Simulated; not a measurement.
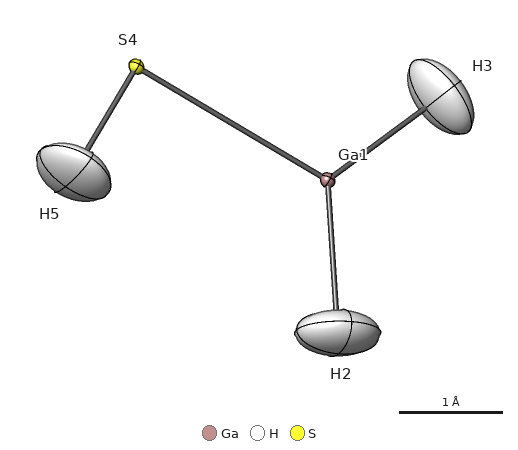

Displacement ellipsoids at the 50 % level, enlarged 1.5 times, from the internal vibrations of the free molecule (harmonic, no overall translation or rotation; no half-axis is drawn under 0.075 Å). Vibrations computed with RKS PBE0-D4/def2-TZVP. Temperature: 298 K.

Give the displacement parameters, one line for each set of equivalent atoms.

| atom | U_eq (Å²) | rms amplitudes (Å) |
| --- | --- | --- |
| Ga1 | 0.00010 | 0.005, 0.005, 0.016 |
| H2 | 0.0220 | 0.091, 0.155, 0.184 |
| H3 | 0.0219 | 0.091, 0.152, 0.186 |
| S4 | 0.00042 | 0.007, 0.007, 0.034 |
| H5 | 0.0238 | 0.078, 0.167, 0.193 |

The PBE0-D4/def2-TZVP vibrational analysis behind this (5 atoms in its input) took 34 s (wall time) on 4 threads of Intel Xeon at 2.5 GHz. The host was shared with other jobs. The program was a development build.
